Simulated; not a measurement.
## Li2TeH2O (built on the sites of a database entry of LiHO), mode at q = (-0.5, -0.5, 0) of 314.1i cm⁻¹, pattern of space group no. 35: energy from the parent against largest atomic shift, fitted and tested on a withheld row

System: Li2TeH2O (built on the sites of a database entry of LiHO), mode at q = (-0.5, -0.5, 0) of 314.1i cm⁻¹, pattern of space group no. 35, 4 Li, 4 H, 2 O and 2 Te in the cell. Cell as run: a = 4.281, b = 6.003, c = 6.003 Å, angles 90.0, 90.0, 90.0°, 12 atoms. From the study “What Li2TeH2O (built on the sites of a database entry of LiHO) distorts into”.

Method: DFT PBEsol, scalar-relativistic, plane waves, PAW. Settings shared by all rows: cutoff 420 eV, Gaussian occupations, smearing width 0.01 eV. Of the 6 patterns followed to their end from this parent, this one ends 17.3 meV/atom above the lowest, P2. Another end point lies within 1 meV/atom; how such a difference moves with mesh and cutoff was not tested. Each path keeps the symmetry of its pattern, so a lower phase may lie along a pattern not tried. Spin-orbit coupling is left out, which can matter for the heavy elements here. A phonon run warned that its eigensolver left some bands unconverged in a pass. The starting cell was built on a prototype and not taken from a measurement, so the phase need not exist.

The table, with one value held back:

| largest atomic shift (Å) | energy from the parent (meV/atom) |
| --- | --- |
| 0 | 0.00 |
| 0.04 | -0.06 |
| 0.08 | -0.23 |
| 0.14 | -0.63 |
| 0.22 | -1.19 |
| 0.32 | ? |
| 0.45 | 2.17 |
| 0.6 | 14.60 |

Q: Choose a law, fit it, and give the withheld energy from the parent (largest atomic shift = 0.32 Å).

**Law.** Measured from the parent, where it is zero, the energy is expanded in even powers of the amplitude, as for a mode whose two signs are alike. In symbols, E = c2 u² + c4 u⁴ + c6 u⁶, with energy from the parent in meV/atom.

**Fit.** Least squares on 6 rows gives c2 = -37.0146, c4 = 261.737 and c6 = -128.511.

| largest atomic shift (Å) | computed | fit | computed − fit |
| --- | --- | --- | --- |
| 0.04 | -0.06 | -0.059 | -0.001 |
| 0.08 | -0.23 | -0.226 | -0.004 |
| 0.14 | -0.63 | -0.626 | -0.004 |
| 0.22 | -1.19 | -1.193 | 0.003 |
| 0.45 | 2.17 | 2.170 | 0.000 |
| 0.6 | 14.60 | 14.600 | 0.000 |

The quadratic term is negative, so the parent is unstable along this mode; the fit's minimum lies at u = 0.274 Å, 1.36 meV/atom down.

**Prediction.** At largest atomic shift = 0.32 Å the law predicts -1.184 meV/atom. The computed value is -1.16 meV/atom, 0.024 above the prediction. The row lies between fitted rows, so this is an interpolation. The miss is 9 times the rms residual of the fit, 0.003.

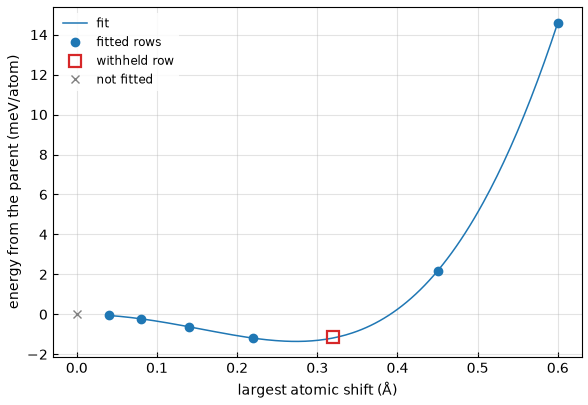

The rows, the fitted law and the withheld row.

Measured cost of this study's runs, whether or not they are used above (PBEsol, Li2TeH2O, cutoff 420 eV), all on 8 threads of AMD EPYC 9R45 (Zen 5), shared host:

| run | atoms | k-mesh | q-mesh | runs | wall time |
| --- | --- | --- | --- | --- | --- |
| SCF | 6 | 4×4×4 | – | 1 | 1 s |
| cell relaxation | 6 | 6×6×4 | – | 1 | 4 s |
| cell relaxation | 6 | 8×8×8 | – | 2 | 4.4 to 7.3 s each |
| SCF | 6 | 8×8×8 | – | 1 | 1.8 s |
| DFPT phonons | 6 | 8×8×8 | – | 1 | 11 s |
| DFPT phonons | 6 | 8×8×8 | 4×4×4 | 1 | 5.8 min |
| SCF | 12 | 8×6×6 | – | 16 | 1.4 to 2.2 s each |
| cell relaxation | 12 | 8×6×6 | – | 1 | 54 s |

[Hosts, paths, dates, database ids (printed as entryN), source tags and the programs' standing remarks are cut or masked in the printed files.]
